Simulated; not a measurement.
# Calculations on BH4SOCl

### Relaxation

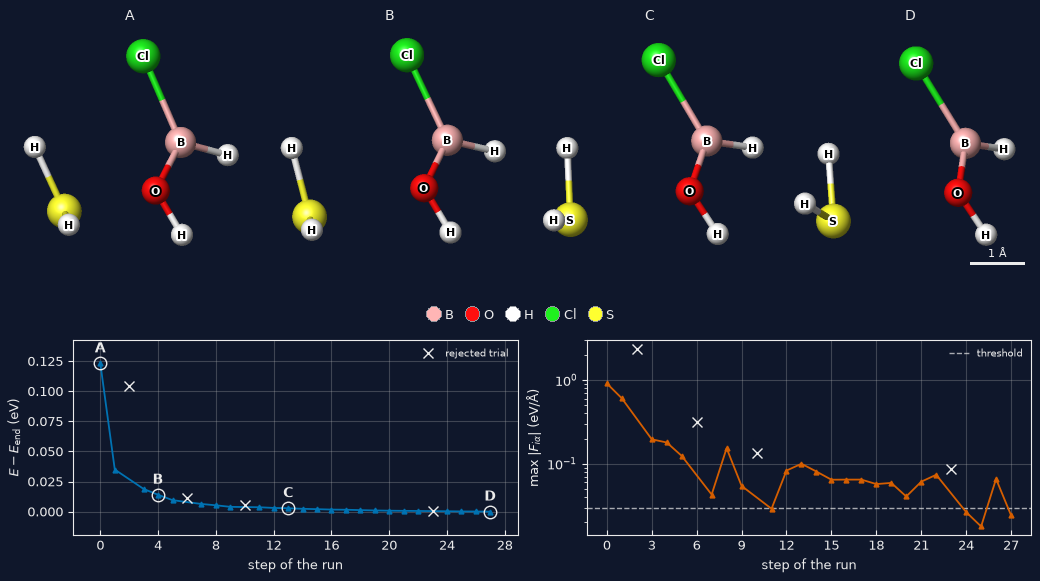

Frames of a relaxation of BH$_{4}$SOCl, marked on the history of the run. A ball-and-stick model, seen at a tilt.

The run was meant to prepare an end point of a later path (reaction) calculation, from a guessed geometry; whether the relaxed structure still is that end point isn't judged here.

These are results of RKS B3LYP-D4/6-31G*, not measurements.

Input file:
```yaml
crystal:
  periodic: [false, false, false]
  atoms:
    - { symbol: B, position_ang: [-0.010087, -0.231478, 0.112821] }
    - { symbol: O, position_ang: [-0.157815, -0.560549, 1.446369] }
    - { symbol: H, position_ang: [-1.088745, -0.492021, 1.713082] }
    - { symbol: Cl, position_ang: [1.605675, -0.417479, -0.582633] }
    - { symbol: H, position_ang: [-0.919928, 0.082711, -0.583517] }
    - { symbol: S, position_ang: [0.420163, 2.609914, 1.270376] }
    - { symbol: H, position_ang: [1.675266, 2.321018, 0.868988] }
    - { symbol: H, position_ang: [0.380971, 1.495684, 2.080414] }
basis:
  gaussian: { orbitals: "6-31G*" }
hamiltonian:
  xc: b3lyp
  dispersion: d4
relax:
  f_tol: 0.03
  max_steps: 50
```

Command:
```bash
dft run input.yaml --threads 1 --pin off --max-ram 2048MiB --backend cpu --events-out ev --progress --plain --runs-dir out
```

**What happens along the run?**

Over 23 accepted moves (27 points after the start) the energy falls by 0.123 eV. The largest force component goes from 0.91 to 0.024 eV/Å. The line search rejected the trial steps at points 2, 6, 10, 23 of the run, counted from 0. The forces were under the threshold at step 11 (counted from 0), but the run went on from there. H8 moves most after the best rigid fit: 0.92 Å. By element the largest moves are H 0.92 Å, O 0.45 Å, Cl 0.33 Å, S 0.30 Å, B 0.16 Å. Among the contacts that change: B1–O2 1.381 → 1.348 Å, S6–H8 1.378 → 1.349 Å, B1–Cl4 1.769 → 1.777 Å. From step 0 to 4: H8 moves most (0.36 Å), energy −0.109 eV. From step 4 to 13: H8 moves most (0.38 Å), energy −0.011 eV. From step 13 to 27: H8 moves most (0.34 Å), energy −0.003 eV.

| step | E − E(0), eV | largest force component, eV/Å | note |
| --- | --- | --- | --- |
| 0 | 0.0000 | 0.9135 |  |
| 1 | -0.0881 | 0.6066 |  |
| 2 | -0.0189 | 2.3820 | rejected |
| 3 | -0.1043 | 0.1963 |  |
| 4 | -0.1091 | 0.1798 |  |
| 5 | -0.1136 | 0.1244 |  |
| 6 | -0.1118 | 0.3188 | rejected |
| 7 | -0.1167 | 0.0429 |  |
| 8 | -0.1178 | 0.1536 |  |
| 9 | -0.1191 | 0.0544 |  |
| 10 | -0.1179 | 0.1337 | rejected |
| 11 | -0.1194 | 0.0290 |  |
| 12 | -0.1200 | 0.0830 |  |
| 13 | -0.1203 | 0.1001 |  |
| 14 | -0.1207 | 0.0808 |  |
| 15 | -0.1210 | 0.0645 |  |
| 16 | -0.1214 | 0.0647 |  |
| 17 | -0.1215 | 0.0647 |  |
| 18 | -0.1218 | 0.0572 |  |
| 19 | -0.1221 | 0.0591 |  |
| 20 | -0.1223 | 0.0406 |  |
| 21 | -0.1224 | 0.0611 |  |
| 22 | -0.1225 | 0.0739 |  |
| 23 | -0.1224 | 0.0861 | rejected |
| 24 | -0.1228 | 0.0265 |  |
| 25 | -0.1229 | 0.0178 |  |
| 26 | -0.1230 | 0.0659 |  |
| 27 | -0.1231 | 0.0243 |  |

Limits of the set-up: the start holds two separate molecules, 2.2 Å apart at their closest, whose relative position is a soft coordinate.

### Relaxation

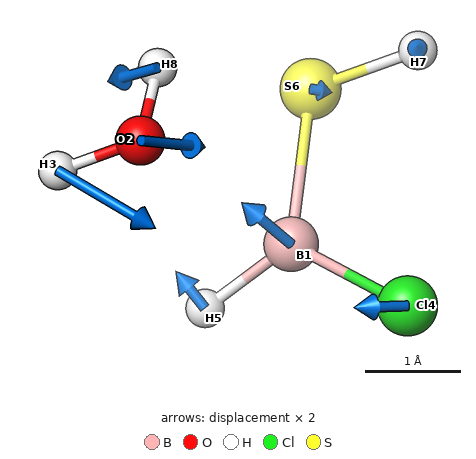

A relaxation of BH$_{4}$SOCl. The starting structure is drawn; blue arrows show the displacements, magnified 2 times. The two geometries are superimposed by the best rigid fit.

Style: ball-and-stick. Shown at a tilt.

The run was meant to prepare an end point of a later path (reaction) calculation, from a guessed geometry; whether the relaxed structure still is that end point isn't judged here.

Method: RKS B3LYP-D4/6-31G*.

Input file:
```yaml
crystal:
  periodic: [false, false, false]
  atoms:
    - { symbol: B, position_ang: [0.243185, 0.606272, -0.221264] }
    - { symbol: O, position_ang: [-0.125443, -0.395415, 2.155013] }
    - { symbol: H, position_ang: [-1.08006, -0.569305, 2.156609] }
    - { symbol: Cl, position_ang: [1.641713, -0.332732, -0.720361] }
    - { symbol: H, position_ang: [-0.851424, 0.253916, -0.509545] }
    - { symbol: S, position_ang: [0.396633, 2.320593, 0.493664] }
    - { symbol: H, position_ang: [1.741763, 2.35691, 0.608803] }
    - { symbol: H, position_ang: [-0.060866, 0.56756, 2.362982] }
basis:
  gaussian: { orbitals: "6-31G*" }
hamiltonian:
  xc: b3lyp
  dispersion: d4
relax:
  f_tol: 0.03
  max_steps: 50
```

Launched with:
```bash
dft run input.yaml --threads 1 --pin off --max-ram 2048MiB --backend cpu --events-out ev --progress --plain --runs-dir out
```

What happened in the run?

Over 20 accepted moves (25 points after the start) the energy falls by 15.9 kJ/mol. The largest force component goes from 0.73 to 0.011 eV/Å. The line search rejected the trial steps at points 1, 12, 14, 19, 22 of the run, counted from 0. The forces were under the threshold at step 11 (counted from 0), but the run went on from there. H3 moves most after the best rigid fit: 0.66 Å. Largest moves by element: H 0.66 Å, O 0.52 Å, B 0.39 Å, Cl 0.33 Å, S 0.13 Å. Near-neighbour distances that change, for instance: B1–O2 2.605 → 1.748 Å, B1–Cl4 1.757 → 1.820 Å, O2–H8 0.987 → 0.977 Å, B1–H5 1.186 → 1.195 Å. Among the angles between lasting bonds that change: Cl4–B1–H5 120.5° → 115.0°, H3–O2–H8 103.8° → 108.3°, H5–B1–S6 116.3° → 111.8°. Cost: 94 s on 1 thread of Arm Neoverse V1, on a shared host, peak memory 0.14 GiB.

Limits of the set-up: the start holds two separate molecules, 2.6 Å apart at their closest, whose relative position is a soft coordinate.

### Path

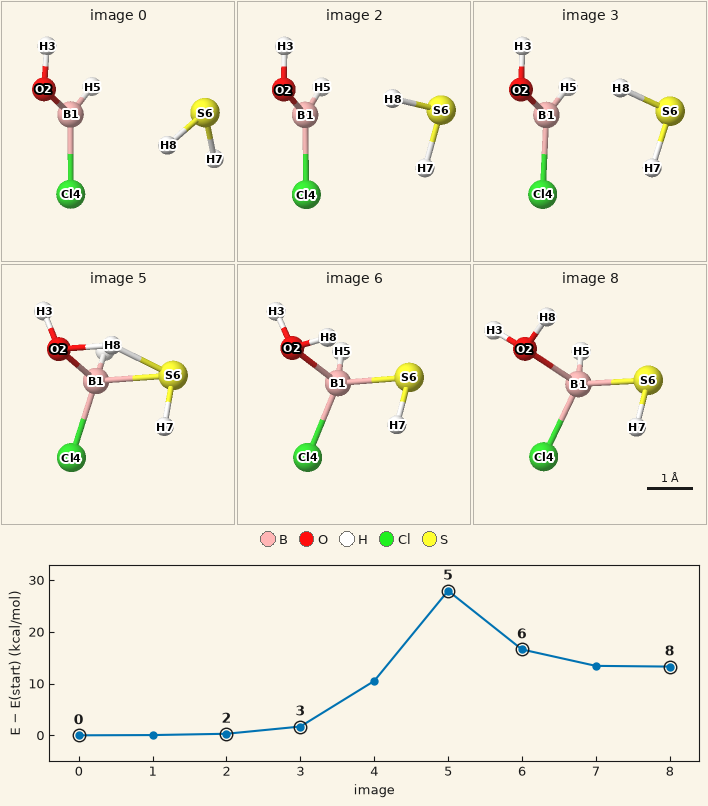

A nudged-elastic-band calculation for BH₄SOCl, made up at the start of BH₂OCl and H2S. Images are numbered from 0 (start) to 8 (end). A ball-and-stick model, seen from a free direction.

Theory: RKS B3LYP-D4/6-31G*. Set-up: 7 movable images; climbing image; force threshold 0.05 eV/Å; iteration limit 60; starting path through a guess of the saddle point.

> Read off the barrier and say what moves.

The energy climbs by 27.9 kcal/mol to image 5 and then falls by 14.7 kcal/mol, so the end point sits at +13.3 kcal/mol. Breaking: S6–H8 (1.35 → 1.59 at the top → 2.69 Å). Forming: B1–S6 (3.39 → 2.08 at the top → 1.87 Å), O2–H8 (3.28 → 1.31 at the top → 0.98 Å). The band converged in 20 iterations. The largest component of the band force went from 44 to 0.017 eV/Å. The climbing image converged on the top of the path. Its vibrational analysis gives one imaginary mode (1263i cm⁻¹), as a transition state must have.

Limits of the set-up: the start holds two separate molecules, 3.3 Å apart at their closest, whose relative position is a soft coordinate.
